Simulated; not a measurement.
# ZrHF3: from a guess to a relaxed structure

The task: take a trial cell of ZrHF3 to zero force and stress.

Method: DFT PBE, scalar-relativistic, plane waves, PAW.

## 1. Starting point

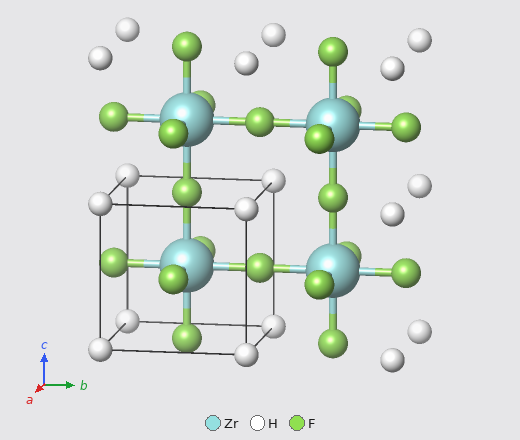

The starting structure, seen slightly off an axis (zirconium light teal, hydrogen white, fluorine green). 1×2×2 cells are drawn. Atoms on the faces are drawn again on the opposite ones.

As a file:

```cif
data_structure
_symmetry_space_group_name_H-M 'P 1'
_symmetry_Int_Tables_number 1
_cell_length_a 3.6695
_cell_length_b 3.6695
_cell_length_c 3.6695
_cell_angle_alpha 90.000
_cell_angle_beta 90.000
_cell_angle_gamma 90.000
_cell_volume 49.41
loop_
_atom_site_label
_atom_site_type_symbol
_atom_site_fract_x
_atom_site_fract_y
_atom_site_fract_z
_atom_site_occupancy
Zr1 Zr 0.50000 0.50000 0.50000 1
H1 H 0.00000 0.00000 0.00000 1
F1 F 0.50000 0.50000 0.00000 1
F2 F 0.00000 0.50000 0.50000 1
F3 F 0.50000 0.00000 0.50000 1
```

A structure generator made this guess: species swapped into a database cell of LaTiO3 (Pm-3m, No. 221), with H on the La sites, Zr on the Ti sites and F on the O sites. Lengths come from tabulated atomic sizes and are only a guess.

## 2. A first look at the guess

Contents of input.yaml:

```yaml
crystal:
  lattice:
    - [3.66945313, 0.0, 0.0]
    - [0.0, 3.66945313, 0.0]
    - [0.0, 0.0, 3.66945313]
  atoms:
    - { symbol: Zr, position: [0.5, 0.5, 0.5] }
    - { symbol: H, position: [0.0, 0.0, 0.0] }
    - { symbol: F, position: [0.5, 0.5, 0.0] }
    - { symbol: F, position: [0.0, 0.5, 0.5] }
    - { symbol: F, position: [0.5, 0.0, 0.5] }
basis:
  ecutwfc: 420
kpoints:
  mp_grid: { grid: [6, 6, 6] }
hamiltonian:
  xc: pbe
scf:
  occupations: { method: gaussian, width: 0.1 }
  lower_state_search: "off"
output:
  forces: true
  stress: true
  eigenvalues: true
```

Command:

```console
> dft run input.yaml --threads 1 --pin off --max-ram 2560MiB --backend cpu --events-out ev --progress --plain --runs-dir out
```

The program printed (excerpt; [...] marks lines left out):

```text
[...]
SCF converged after 11 iterations
Free energy (F): -6623.877003 eV
[...]
E sigma→0 (E₀):  -6623.871645 eV
Entropy (-TS):   -0.010714 eV (-2.143 meV/atom)
Fermi energy:    10.784753 eV
[...]
--- Forces (eV/Å), atoms counted from 1 ---
  atom   1  Zr     0.00000000     0.00000000     0.00000000
  atom   2  H     -0.00000000     0.00000000     0.00000000
  atom   3  F      0.00000000     0.00000000     0.00000000
  atom   4  F      0.00000000    -0.00000000     0.00000000
  atom   5  F      0.00000000    -0.00000000     0.00000000
[...]
--- Stress (GPa, compression-positive) ---
       85.418527      -0.000000       0.000000
       -0.000000      85.418527       0.000000
        0.000000       0.000000      85.418527
  P = ⅓ Tr σ = 85.4185 GPa (854.185 kbar)
--- Band table (eV; the first three rows and the last of 20) ---
  k-point 0: bands = ["-40.7174", "-19.4091", "-19.4091", "-19.4091", "-17.6655", "-17.6655", "-17.2000", "1.9043", "1.9043", "1.9043", "2.2237", "2.2237", "2.2237", "3.1154", "3.1154", "3.1154", "8.9029", "10.7158", "10.7158", "10.7158", "15.9378", "15.9378"]
[...]
```

Run time: 7.9 s. Hardware: 1 thread of Intel Xeon at 2.50GHz (Skylake/Cascade Lake), shared host; peak memory 0.33 GiB.

From the probe: pressure 85.4 GPa, largest force 0.00 eV/Å, gap on this mesh none (metal). A guess like this is first relaxed loosely on the coarse mesh.

[end of part 1 of 3]
